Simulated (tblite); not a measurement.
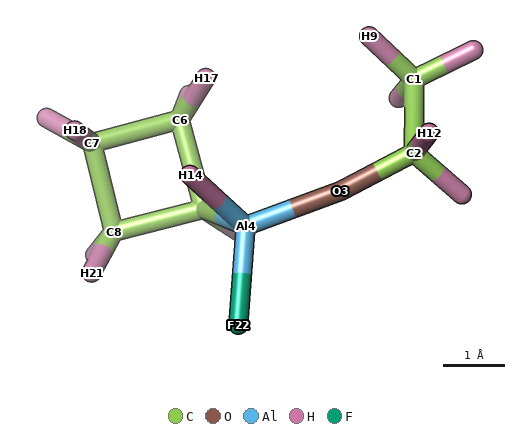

**Figure 1.** The structure (stick view, seen at a tilt; atoms are numbered from 1 in the order of the input). Sticks mark near contacts. Bond lengths as drawn: Al–C 2.07 Å, Al–F 1.70 Å, Al–H 1.58 Å, Al–O 1.69 Å, C–C 1.53 to 1.54 Å, C–H 1.09 to 1.11 Å and C–O 1.37 Å.

C6H13AlFO (charge −1): frequency calculation

C6H13AlFO, charge −1, computed with GFN2-xTB harmonic vibrations, gas phase (tblite 0.8.0).

### Input
```
{"job": {"kind": "ir", "xc": "GFN2-xTB", "basis": "xTB"}, "charge": -1, "multiplicity": 1}
C      3.007825     0.276909     0.364585
C      2.782365    -0.968798    -0.497640
O      1.455759    -1.261471    -0.637060
Al    -0.229162    -1.423921    -0.635809
C     -1.142076     0.429252    -0.616865
C     -1.074282     1.004021     0.815462
C     -2.501533     0.510125     1.050036
C     -2.670540     0.284784    -0.452081
H      2.596982     0.104442     1.356202
H      4.069959     0.509455     0.445130
H      2.480043     1.117319    -0.079393
H      3.312625    -1.821084    -0.032938
H      3.244470    -0.800996    -1.488350
H     -0.643457    -2.156166     0.698014
H     -0.888277     1.191161    -1.371618
H     -0.984504     2.095504     0.872416
H     -0.318179     0.556259     1.464879
H     -2.514421    -0.429512     1.600813
H     -3.195249     1.213825     1.524486
H     -3.261391     1.070240    -0.938338
H     -3.085392    -0.685219    -0.733858
F     -0.783407    -2.336092    -1.958347
```

The first line tells a small driver script what to run in tblite; the rest is the geometry in Å.

Machine: 1 CPU thread, shared host.

Run as:
```bash
OMP_NUM_THREADS=1 python <driver script> task.json out
```

### The program's output
```
mode    cm-1     km/mol
  1       8.5      0.03
  2      27.7      1.30
  3      44.6      1.44
  4      82.3      0.25
  5      92.7      1.33
  6     117.3      0.76
  7     143.9      3.89
  8     165.7      5.14
  9     209.9      2.52
 10     223.9      2.81
 11     253.4     12.85
 12     418.8     10.79
 13     500.5     63.76
 14     571.3     13.20
 15     607.3     23.42
 16     678.7    187.49
 17     708.2    183.55
 18     720.3    337.80
 19     824.1      0.25
 20     829.6      2.50
 21     835.8     14.60
 22     944.2     24.48
 23     965.5     15.85
 24    1001.9      0.22
 25    1015.4      4.34
 26    1026.0      3.44
 27    1053.2      0.79
 28    1077.0     14.19
 29    1092.7      2.77
 30    1159.8      5.44
 31    1188.2      2.32
 32    1191.6      9.06
 33    1219.8     23.16
 34    1221.2    273.92
 35    1239.8      0.90
 36    1247.3      2.50
 37    1263.6      0.63
 38    1271.6      0.99
 39    1274.1      1.04
 40    1351.3     13.56
 41    1385.5      4.79
 42    1467.3      2.31
 43    1479.5      0.40
 44    1485.3     15.78
 45    1500.8      3.48
 46    1503.2      9.31
 47    1505.0      2.46
 48    1593.3    341.15
 49    2757.3    131.84
 50    2805.1    177.83
 51    2815.6    120.09
 52    2873.8    134.79
 53    2876.4     55.06
 54    2902.8    324.96
 55    2933.2     80.08
 56    2944.0     83.77
 57    2987.0     98.09
 58    2991.9     72.19
 59    3033.8     43.92
 60    3040.0     31.99
ZPE 459.064  H(298)-E 494.099  G(298)-E 357.177 kJ/mol  S 459.24 J/(mol K)
```

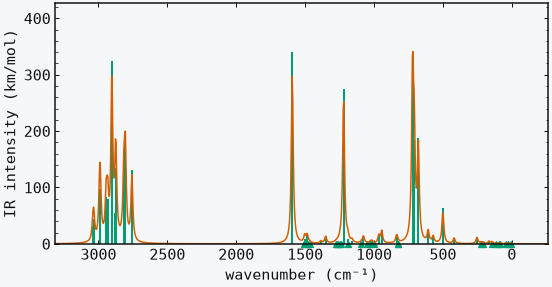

**Figure 2.** Harmonic infrared spectrum, unscaled: sticks (degenerate modes added up, dark ones marked on the axis) with a Lorentzian envelope of 16 cm⁻¹ full width, scaled to the tallest stick. 60 modes from 8 to 3040 cm⁻¹, none imaginary. The strongest line is at 1593 cm⁻¹ (341 km/mol).

### Key numbers

- outcome: converged
- total energy: −808.3989 eV
- zero-point energy: 109.7190 kcal/mol
- wall time: 0.85 s
- peak memory: 0.33 GiB

Hardware: one thread of Intel Xeon 6975P-C. The machine was shared with other jobs.
